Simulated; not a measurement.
**Dielectric-response calculation of MgCdF$_{4}$**

The run: dielectric-response calculation of MgCdF$_{4}$ (R-3m, 6 atoms in the cell). Method and program: DFT, r2SCAN, plane waves, PAW, no spin polarisation.

The structure was built on a prototype by a generator; it need not be a known phase. The geometry comes from this level: r2SCAN. Figures and captions count atoms from 1; the log counts them from 0 in places.

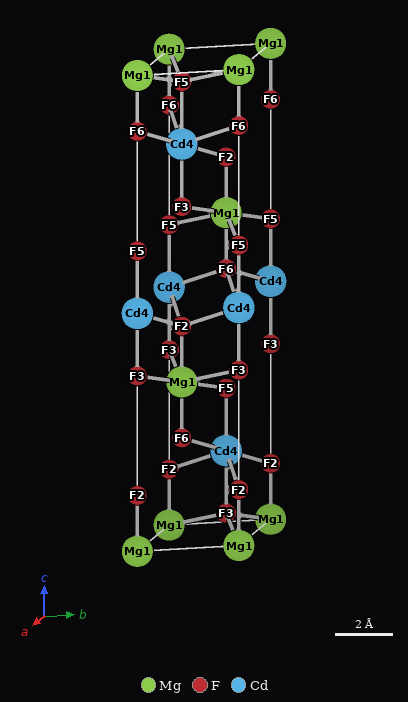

The structure as given in the input (ball-and-stick view of the cell 3 times as large as that of the calculation, set on its symmetry axes, seen slightly off an axis; atoms are numbered from 1 in the order of the input). An atom can appear more than once, as a periodic image.

Input file:
```yaml
crystal:
  lattice:
    - [1.847848915, 1.0668560668, 5.8550362695]
    - [-1.847848915, 1.0668560668, 5.8550362695]
    - [0.0, -2.1337121386, 5.8550362686]
  atoms:
    - { symbol: Mg, position: [0.0, 0.0, 0.0] }
    - { symbol: F, position: [0.1174500043, 0.1174500043, 0.1174500043] }
    - { symbol: F, position: [0.3686092702, 0.3686092702, 0.3686092702] }
    - { symbol: Cd, position: [0.5, 0.5, 0.5] }
    - { symbol: F, position: [0.6313907298, 0.6313907298, 0.6313907298] }
    - { symbol: F, position: [0.8825499957, 0.8825499957, 0.8825499957] }
kpoints:
  mp_grid: { grid: [6, 6, 6] }
hamiltonian:
  xc: r2scan
scf:
  occupations: { method: fixed }
dielectric: {}
```

Command:
```bash
dft run input.yaml --threads 4 --pin off --max-ram 6451MiB --backend cpu --events-out ev --progress --plain --runs-dir out
```

Log:
```
Engine: dft, aarch64-unknown-linux-gnu
Pseudopotentials: kind: paw
Pseudopotential: Mg, paw, valence charge 10, recommended cutoff 500 eV (meta_gga), Mg.paw
Pseudopotential: F, paw, valence charge 7, recommended cutoff 500 eV (meta_gga), F.paw
Pseudopotential: Cd, paw, valence charge 20, recommended cutoff 500 eV (meta_gga), Cd.paw
Functional definition: r2SCAN
  parameter k0 = 0.174
  parameter k1 = 0.065
  parameter a1 = 4.9479
  exchange = r2scan_x(k0 = k0, k1 = k1, a1 = a1)
  correlation = r2scan_c
Crystal: 6 atoms, lattice volume = 69.255 Å³
Basis set: ecut = 500 eV, 1761 PW (Γ), exchange–correlation on 192×192×192 points (64 copies of the dense FFT grid, shifted against one another)
Bands: 35, of which v1, the nominal top of the filled ones, is band 29 counted from 1 (28 counted from 0)
Symmetry: 12 space group operations
k-points: 68 of 216 (irreducible under 2 space group operations, time reversal used)
Non-local potential: Mg, projectors of the file, l = 0: 3, l = 1: 2, l = 2: 1
Non-local potential: F, projectors of the file, l = 0: 2, l = 1: 2, l = 2: 1
Non-local potential: Cd, projectors of the file, l = 0: 3, l = 1: 2, l = 2: 2, l = 3: 1
PAW form: soft (Blöchl's): semilocal exchange-correlation on the pseudo side does not see the compensation charge
PAW frozen core: Mg, regenerated for the run's functional (the file was generated under x = pbe(κ = 0.804, μ = 0.2195149727645171), c = pbe(β = 0.06672455060314922))
PAW frozen core: F, regenerated for the run's functional (the file was generated under x = pbe(κ = 0.804, μ = 0.2195149727645171), c = pbe(β = 0.06672455060314922))
PAW frozen core: Cd, regenerated for the run's functional (the file was generated under x = pbe(κ = 0.804, μ = 0.2195149727645171), c = pbe(β = 0.06672455060314922))
PAW one-centre angular grid: Mg, 302 points (default); XC on 224 Gauss nodes
PAW one-centre angular grid: F, 302 points (default); XC on 160 Gauss nodes
PAW one-centre angular grid: Cd, 590 points (default); XC on 160 Gauss nodes
Initial density: superposition of atomic densities (neutral atoms: chi_scale 0, normalization atom), corrected by the library's trained network
Initial wavefunctions: pseudopotential atomic-orbital guess
Functional: x = r2scan, c = r2scan; τ floored in thin density (d = 2e-4 eV/Å³)
SCF iter   1: F=—  HF=-13440.269515 eV  |F-HF|=—  |Δ(HF+E_count)|=         —  Δρ=1.05e-2  dr2=5.65e-2  dr2_τ=1.48e-1  ethr=1.77e-3  ⟨swp⟩=5.0  Hψ=7849  notcnv=0  defer=268
preconditioner: auto → Resta (q_TF=auto, 2.649 Å⁻¹)  ε∞=3.5  [insulator: Δε(μ)=4.795 eV  Ē_g=18.445 eV  n_scr=22 (ndim 8)  ℏωp=28.9 eV  f_vac=0.110  ε∞_Penn≈3.5]
SCF iter   2: F=—  HF=-13440.362993 eV  |F-HF|=—  |Δ(HF+E_count)|=   9.35e-2  Δρ=4.85e-3  dr2=8.26e-3  dr2_τ=1.75e-3  ethr=9.74e-5  ⟨swp⟩=2.8  Hψ=4555  notcnv=0  defer=272
SCF iter   3: F=—  HF=-13440.363166 eV  |F-HF|=—  |Δ(HF+E_count)|=   1.73e-4  Δρ=1.61e-3  dr2=1.14e-3  dr2_τ=1.78e-4  ethr=1.42e-5  ⟨swp⟩=2.0  Hψ=2396  notcnv=0  defer=272
SCF iter   4: F=—  HF=-13440.363112 eV  |F-HF|=—  |Δ(HF+E_count)|=   5.42e-5  Δρ=3.09e-4  dr2=3.47e-5  dr2_τ=6.13e-6  ethr=1.96e-6  ⟨swp⟩=2.0  Hψ=3081  notcnv=0  defer=272
SCF iter   5: F=—  HF=-13440.363111 eV  |F-HF|=—  |Δ(HF+E_count)|=   1.11e-6  Δρ=7.93e-5  dr2=3.16e-6  dr2_τ=4.97e-7  ethr=5.98e-8  ⟨swp⟩=2.0  Hψ=3597  notcnv=0  defer=120
SCF iter   6: F=—  HF=-13440.363153 eV  |F-HF|=—  |Δ(HF+E_count)|=   4.22e-5  Δρ=3.72e-5  dr2=5.22e-7  dr2_τ=6.67e-8  ethr=5.44e-9  ⟨swp⟩=2.0  Hψ=3814  notcnv=0  defer=120
SCF iter   7: F=—  HF=-13440.363153 eV  |F-HF|=—  |Δ(HF+E_count)|=   8.29e-8  Δρ=9.24e-6  dr2=3.21e-8  dr2_τ=7.07e-9  ethr=8.99e-10  ⟨swp⟩=2.0  Hψ=3626  notcnv=0  defer=120
SCF iter   8: F=—  HF=-13440.363153 eV  |F-HF|=—  |Δ(HF+E_count)|=   2.66e-8  Δρ=1.85e-6  dr2=1.51e-9  dr2_τ=2.23e-10  ethr=5.54e-11  ⟨swp⟩=2.0  Hψ=3552  notcnv=0  defer=120
SCF iter   9: F=—  HF=-13440.363153 eV  |F-HF|=—  |Δ(HF+E_count)|=   1.03e-9  Δρ=4.65e-7  dr2=1.03e-10  dr2_τ=1.57e-11  ethr=2.61e-12  ⟨swp⟩=2.0  Hψ=4096  notcnv=0  defer=120
SCF iter  10: F=-13440.363153 eV  HF=-13440.363153 eV  |F-HF|=1.82e-12  |Δ(HF+E_count)|=  5.46e-11  Δρ=1.53e-7  dr2=1.07e-11  dr2_τ=8.62e-13  ethr=1.00e-12  ⟨swp⟩=8.4  Hψ=7670  notcnv=0
SCF 1 converged in 10 iterations: F = -13440.363153 eV  dr2 = 1.07e-11
  greatest PAW one-centre occupation: 1.003 electrons in one spin orbital (limit 2), on the Cd atom at site 3 (counted from 0), in its partial waves of l = 1
```

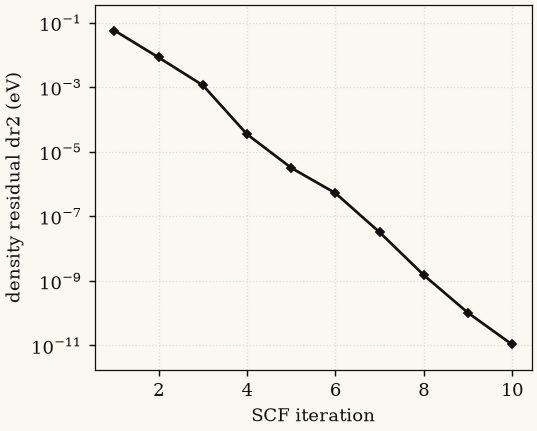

Convergence of the self-consistent field: density residual dr2 against the SCF iteration. The residual falls at every step.

```
NSCF: frozen V_eff on 5 k-points
DFPT response loops at Γ: preconditioner auto → Resta (q_TF=auto, 2.649 Å⁻¹)  ε∞=3.6 (no band partly filled); β = 1.00, the filter's whole step (`scf.mixing.beta` (0.50) is not read by the response loops at its default; to damp them type it under 1.00, their step now; it binds the ground state too); Broyden in place of MSR1
SCF converged after 10 iterations
Free energy (F): -13440.363153 eV
Harris-Foulkes:  -13440.363153 eV  (|F-HF|=1.82e-12)
Internal energy: -13440.363153 eV  (E = F + TS)
E sigma→0 (E₀):  -13440.363153 eV
Fermi energy:    5.066869 eV
--- Per-component energies (eV) ---
  E_band       = -933.937613
  E_kinetic    = 1419.450434
  E_local      = -6804.453880  (includes V_loc(G=0)·N_el)
  E_nonlocal   = 425.193574
  E_hartree    = 2807.036197
  E_xc         = -513.918184
  E_vxc        = -751.193990  (∫ρ·V_xc dr)
  E_paw        = -5219.546378  (= ΣΔE_a)
  E_vpaw       = -890.403197  (= ΣTr[D̂ρ^β])
  E_aug_tail   = 0.003978  (compensation charges beyond the density's cutoff)
  E_vtau       = 53.393074  (kinetic-family band-sum trace: ∫τ·v_τ [+ j·A + Jᵃ·Aᵃ] dr)
  E_ewald      = -5553.412349
  E_core_change = -0.716545  (= ΣΔE_core)
  E_smearing   = -0.000000  (= −TS)
  E_closure    = -0.000000  (closes the sum)
  Σ components = -13440.363153   (vs F -13440.363153, Δ=0.00e0)
--- Band table (eV; the first three rows and the last of 68) ---
  k-point 0: bands = ["-96.1381", "-69.4567", "-56.3613", "-56.3613", "-56.3179", "-34.5653", "-34.5569", "-34.5569", "-17.4605", "-16.8766", "-16.4524", "-15.5750", "-0.8514", "-0.8514", "-0.4227", "0.2943", "0.2943", "1.9131", "2.3663", "2.7409", "2.7409", "3.0188", "3.0188", "3.8985", "3.9593", "4.1714", "4.1714", "4.3227", "4.3227", "9.7026", "15.4274", "15.8351", "19.2316", "19.2316", "20.6043"]
  k-point 1: bands = ["-96.1381", "-69.4566", "-56.3620", "-56.3615", "-56.3178", "-34.5650", "-34.5589", "-34.5573", "-17.3825", "-16.8931", "-16.4166", "-15.6464", "-0.7315", "-0.6741", "-0.3535", "0.1863", "0.2529", "1.5430", "2.2724", "2.5733", "2.7221", "2.9568", "3.1967", "3.4362", "3.9680", "4.1715", "4.1813", "4.3830", "4.4673", "10.4715", "15.6220", "16.2761", "18.2651", "19.5524", "20.7407"]
  k-point 2: bands = ["-96.1381", "-69.4565", "-56.3635", "-56.3618", "-56.3177", "-34.5646", "-34.5626", "-34.5580", "-17.2062", "-16.9307", "-16.3292", "-15.8189", "-0.5098", "-0.4925", "-0.0928", "0.1382", "0.2743", "1.2766", "2.0160", "2.1659", "2.2049", "2.6581", "2.7309", "3.5773", "3.7989", "4.2131", "4.2741", "4.4849", "4.9045", "12.1128", "15.7903", "16.5661", "18.0707", "18.9124", "20.1625"]
  k-point 67: bands = ["-96.1381", "-69.4567", "-56.3613", "-56.3613", "-56.3179", "-34.5653", "-34.5569", "-34.5569", "-17.3440", "-17.0841", "-16.3256", "-15.6173", "-0.8515", "-0.8515", "-0.4112", "0.3128", "0.3128", "2.2874", "2.5267", "2.5267", "2.5355", "3.1486", "3.3591", "3.3591", "3.8698", "3.8698", "3.9219", "4.4756", "4.4756", "10.8356", "13.1765", "17.7781", "18.7870", "19.7569", "19.7569"]
--- Dielectric response (ions clamped): 2 representative field directions + reference, on 68 of 216 k-points (Σ response iterations 18) ---
  k mesh reduced under 2 symmetry operations, with k and −k counted as one. Each operation leaves every solved perturbation unchanged. A smaller set is not considered because the run solves the response to a homogeneous field
  ε∞ (high-frequency dielectric tensor):
        2.368031     0.000000     0.000000
        0.000000     2.368031    -0.000000
        0.000000    -0.000000     2.385787
  Born effective charges Z* (e; rows j = field, columns β = displacement):
    site 0:
         2.14139    0.00000    0.00000
         0.00000    2.14139   -0.00000
         0.00000   -0.00000    2.26338
    site 1:
        -1.20851   -0.00000    0.00000
         0.00000   -1.20851   -0.00000
         0.00000   -0.00000   -1.04950
    site 2:
        -1.06131    0.00000   -0.00000
         0.00000   -1.06131    0.00000
         0.00000    0.00000   -1.25460
    site 3:
         2.39826    0.00000   -0.00000
         0.00000    2.39826    0.00000
         0.00000    0.00000    2.34482
    site 4:
        -1.06131    0.00000    0.00000
         0.00000   -1.06131    0.00000
         0.00000    0.00000   -1.25460
    site 5:
        -1.20851    0.00000   -0.00000
         0.00000   -1.20851   -0.00000
         0.00000   -0.00000   -1.04950
  Z* charge neutrality: 9.033e-5 e pre-enforcement
  k-mesh period / interband length: 22.2 Å / 1.00 Å = 22.07 at k = (0.0000, 0.0000, 0.0000), direct gap 5.380 eV — 14 or more, which is no proof of convergence
```

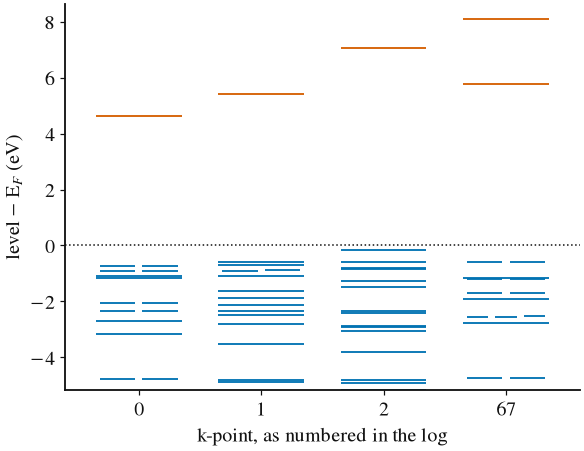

Kohn–Sham levels near the Fermi level (dotted) at the few k-points that the log prints; levels within 0.02 eV of each other stand side by side. Among these points the highest filled and lowest empty levels are 4.80 eV apart; the gap on the full mesh, 4.64 eV, has an edge at a point that isn't printed.

Results in brief:

- outcome: converged
- space group (tolerance 0.01 Å): R-3m (166)
- electrons treated: 58
- free energy: −13440.3632 eV
- Fermi energy: 5.067 eV
- gap on the k-point mesh: 4.64 eV
- ε∞ (xx, yy, zz): 2.37, 2.37, 2.39
- Born charges (mean of the diagonal): Cd4 (2.38 e); Mg1 (2.18 e); F2, F6 (−1.16 e); F3, F5 (−1.13 e)
- hardware: 4 threads of Arm Neoverse V2, 24 GiB of memory available, shared host
- wall time: 92 s (CPU time 5.9 min)
- peak memory: 2.2 GiB
